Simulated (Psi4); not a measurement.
# C3H5 (cyclopropyl) at U-wB97M-V/def2-SVPD

Aim: the vertical electron affinity of C3H5 (cyclopropyl) at U-wB97M-V/def2-SVPD, from 2 runs. 

The results are computed with Psi4 1.11.

## 1. The system as given

C3H5 has 8 atoms, charge 0, and is taken as a doublet. As SMILES, `[CH]1CC1`. The coordinates come from a PBE0-D4/def2-TZVP relaxation.

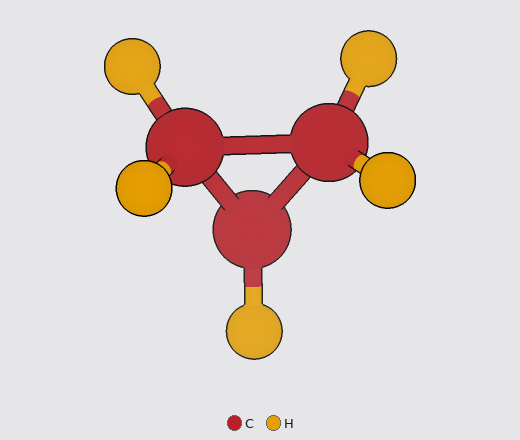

Viewed from a chosen angle; carbon red, hydrogen amber.

## 2. A single-point energy at U-wB97M-V/def2-SVPD

run_ase.py

```python
import numpy as np
from ase.calculators.psi4 import Psi4
from ase import Atoms

mol = Atoms(['C', 'C', 'C', 'H', 'H', 'H', 'H', 'H'], positions=[
    [-0.922400, -0.237300, -0.208900],
    [0.037400, 0.758900, 0.254400],
    [0.443600, -0.691200, 0.028700],
    [-1.570500, -0.284700, -1.070600],
    [0.388600, 1.518600, -0.439000],
    [-0.013700, 1.097500, 1.285600],
    [0.653200, -1.283800, 0.915000],
    [1.075900, -0.935200, -0.820900],
])
calc = Psi4(atoms=mol, method='wb97m-v', basis='def2-SVPD', memory='1600MB', num_threads=1, charge=0, multiplicity=2, label='psi4-calc', reference='uks')
calc.psi4.set_options({'puream': True, 'e_convergence': 1e-09, 'd_convergence': 1e-08, 'scf_type': 'pk', 'dft_radial_points': 99, 'dft_spherical_points': 590, 'maxiter': 200})
mol.calc = calc

print(f'energy: {mol.get_potential_energy():.6f} eV')
```

Command:

```
$ python run_ase.py
```

psi4-calc.dat:

```text
=> Loading Basis Set <=

    Name: DEF2-SVPD
    Role: ORBITAL
    Keyword: BASIS

         ---------------------------------------------------------
                                   SCF
                              UKS Reference
                        1 Threads,   1525 MiB Core
         ---------------------------------------------------------

  ==> Geometry <==

    Molecular point group: c1
    Full point group: C1

    Geometry (in Angstrom), charge = 0, multiplicity = 2:

       Center              X                  Y                   Z               Mass
    ------------   -----------------  -----------------  -----------------  -----------------
         C           -0.806434434783    -0.190468580986    -0.227406328420    12.000000000000
         C            0.153365565217     0.805731419014     0.235893671580    12.000000000000
         C            0.559565565217    -0.644368580986     0.010193671580    12.000000000000
[... 4 lines of this table left out ...]
         H            1.191865565217    -0.888368580986    -0.839406328420     1.007825032230

  Running in c1 symmetry.

  Rotational constants: A =      0.79938  B =      0.70050  C =      0.44549 [cm^-1]
  Rotational constants: A =  23964.71314  B =  21000.44366  C =  13355.33361 [MHz]
  Nuclear repulsion =   69.463268010834852

[... 77 lines left out ...]
    Weights Tolerance      =       1.00E-15
[... 54 lines left out ...]
   @UKS iter SAD:  -116.69659934598376   -1.16697e+02   0.00000e+00
[... 1 line left out ...]
   @UKS iter   2:  -116.99931172000844   -5.90868e-02   3.46089e-03 ADIIS/DIIS
[... 1 line left out ...]
   @UKS iter   4:  -117.06177545870308   -6.00885e-04   6.82620e-05 DIIS
[... 1 line left out ...]
   @UKS iter   6:  -117.06185592582517   -1.04163e-05   1.17386e-05 DIIS
[... 1 line left out ...]
   @UKS iter   8:  -117.06185839613843   -1.18169e-07   5.99790e-07 DIIS
[... 1 line left out ...]
   @UKS iter  10:  -117.06185840445107   -5.31756e-10   4.57005e-08 DIIS
[... 1 line left out ...]
   @UKS iter  12:  -117.06185840450183   -6.72173e-12   6.48432e-09 DIIS
[... 9 lines left out ...]
   @Spin Contamination Metric:   3.348767793E-03
[... 1 line left out ...]
   @S^2 Observed:                7.533487678E-01
[... 1 line left out ...]
   @S   Observed:                5.000000000E-01
[... 35 lines left out ...]
    Final Occupation by Irrep:
              A
    DOCC [    11 ]
    SOCC [     1 ]
    NA   [    12 ]
    NB   [    11 ]

  @UKS Final Energy:  -117.06185840450183

   => Energetics <=

    Nuclear Repulsion Energy =             69.4632680108348524
    One-Electron Energy =                -293.1570503130226939
    Two-Electron Energy =                 119.0093269435552941
    DFT Exchange-Correlation Energy =     -12.4682502034681040
    Empirical Dispersion Energy =           0.0000000000000000
    VV10 Nonlocal Energy =                  0.0908471575988324
    Total Energy =                       -117.0618584045018338

  UHF NO Occupations:
  HONO-2 :   10  A 1.9993918
  HONO-1 :   11  A 1.9993592
  HONO-0 :   12  A 1.0000000
  LUNO+0 :   13  A 0.0006408
  LUNO+1 :   14  A 0.0006082
  LUNO+2 :   15  A 0.0002061
  LUNO+3 :   16  A 0.0001699

Computation Completed

Properties will be evaluated at   0.000000,   0.000000,   0.000000 [a0]

Properties computed using the SCF density matrix

 Multipole Moments:

 ------------------------------------------------------------------------------------
     Multipole            Electronic (a.u.)      Nuclear  (a.u.)        Total (a.u.)
 ------------------------------------------------------------------------------------

 L = 1.  Multiply by 2.5417464519 to convert [e a0] to [Debye]
 Dipole X            :         -0.8662429            1.0437109            0.1774680
 Dipole Y            :         -0.2533452            0.3248867            0.0715415
 Dipole Z            :          0.0684252           -0.2085229           -0.1400977
 Magnitude           :                                                    0.2371507

 ------------------------------------------------------------------------------------

	total time  =        157 seconds =       2.62 minutes
```

On the terminal:

```text
energy: -3185.415418 eV
```

Run time: 2.6 min. Hardware: 1 thread of Intel Xeon Platinum 8488C (Sapphire Rapids), shared host; peak memory 0.89 GiB.

## 3. The singlet anion, same level

c3h5.json

```json
{
 "schema_name": "qcschema_input",
 "schema_version": 1,
 "molecule": {
  "schema_name": "qcschema_molecule",
  "schema_version": 2,
  "symbols": ["C", "C", "C", "H", "H", "H", "H", "H"],
  "geometry": [-1.74308338, -0.44843201, -0.39476379, 0.07067576, 1.43411316, 0.48074633, 0.83828251, -1.3061787, 0.05423514, -2.96781488, -0.53800503, -2.02314079, 0.73434757, 2.86973809, -0.82958977, -0.02588925, 2.07397442, 2.42943191, 1.2343691, -2.4260304, 1.7290994, 2.03315634, -1.76727187, -1.55127618],
  "molecular_charge": -1,
  "molecular_multiplicity": 1,
  "fix_symmetry": "c1",
  "fix_com": true,
  "fix_orientation": true
 },
 "driver": "energy",
 "model": {
  "method": "wb97m-v",
  "basis": "def2-SVPD"
 },
 "keywords": {
  "puream": true,
  "e_convergence": 1e-09,
  "d_convergence": 1e-08,
  "scf_type": "pk",
  "dft_radial_points": 99,
  "dft_spherical_points": 590
 }
}
```

Command:

```
$ psi4 --qcschema c3h5.json -n 1 --memory 1600MB
```

stdout, shortened:

```text
[...]
  Running in c1 symmetry.
[...]
  Nuclear repulsion =   69.463267952563214
[...]
   @RKS iter   1:  -116.72760800036798   -3.10088e-02   7.28902e-03 ADIIS/DIIS
[...]
   @RKS iter  13:  -117.05109126158627   -4.59153e-11   1.06132e-08 DIIS
[...]
  @RKS Final Energy:  -117.05109126159061
   => Energetics <=
    Nuclear Repulsion Energy =             69.4632679525632142
    One-Electron Energy =                -298.8224939334792225
    Two-Electron Energy =                 124.7878815341509124
    DFT Exchange-Correlation Energy =     -12.5728910077102167
    Empirical Dispersion Energy =           0.0000000000000000
    VV10 Nonlocal Energy =                  0.0931441928846820
    Total Energy =                       -117.0510912615906136
[...]
 Multipole Moments:
 ------------------------------------------------------------------------------------
     Multipole            Electronic (a.u.)      Nuclear  (a.u.)        Total (a.u.)
 ------------------------------------------------------------------------------------
 L = 1.  Multiply by 2.5417464519 to convert [e a0] to [Debye]
 Dipole X            :          5.2126812           -3.9965818            1.2160994
 Dipole Y            :          2.1090693           -1.7105801            0.3984893
 Dipole Z            :         -0.8286224            0.5958306           -0.2327918
 Magnitude           :                                                    1.3007242
[...]
```

The result, in JSON:

```text
{
 "driver": "energy",
 "model": {
  "method": "wb97m-v",
  "basis": "def2-SVPD"
 },
 "success": true,
 "return_result": -117.05109126159061,
 "properties": {
  "calcinfo_nbasis": 100,
  "calcinfo_nmo": 100,
  "calcinfo_nalpha": 12,
  "calcinfo_nbeta": 12,
  "calcinfo_natom": 8,
  "nuclear_repulsion_energy": 69.46326795256321,
  "return_energy": -117.05109126159061,
  "scf_one_electron_energy": -298.8224939334792,
  "scf_two_electron_energy": 124.78788153415091,
  "scf_vv10_energy": 0.09314419288468204,
  "scf_xc_energy": -12.572891007710217,
  "scf_dipole_moment": [1.216099403468474, 0.3984892570788623, -0.23279179338736478],
  "scf_total_energy": -117.05109126159061,
  "scf_iterations": 14
 }
}
```

It took 2.6 min on 1 thread of Intel Xeon Platinum 8488C (Sapphire Rapids), shared host; peak memory 0.89 GiB.

## 4. Results

Level: U-wB97M-V/def2-SVPD.

| quantity | value |
| --- | --- |
| doublet C3H5: total energy | -117.06186 Eh |
| doublet C3H5: dipole moment | 0.60 D |
| doublet C3H5: HOMO energy (highest over α and β) | -8.38 eV |
| doublet C3H5: LUMO energy (lowest over α and β) | 0.38 eV |
| doublet C3H5: ⟨S²⟩ | 0.753 |
| singlet anion: total energy | -117.05109 Eh |
| singlet anion: HOMO energy | 0.19 eV |
| singlet anion: LUMO energy | 6.40 eV |
| singlet anion: HOMO–LUMO gap | 6.21 eV |
| vertical electron affinity (to the singlet anion) | -0.293 eV |

The anion lies 0.29 eV (28.3 kJ/mol) above the neutral: the electron isn't bound at this level, and such a value depends on the basis. The HOMO of this anion lies above zero, so its frontier levels hang on the basis. The HOMO (singlet anion) lies at positive energy, 0.19 eV: either the electron is unbound or self-interaction and a compact basis push the level up; values depend on the basis.
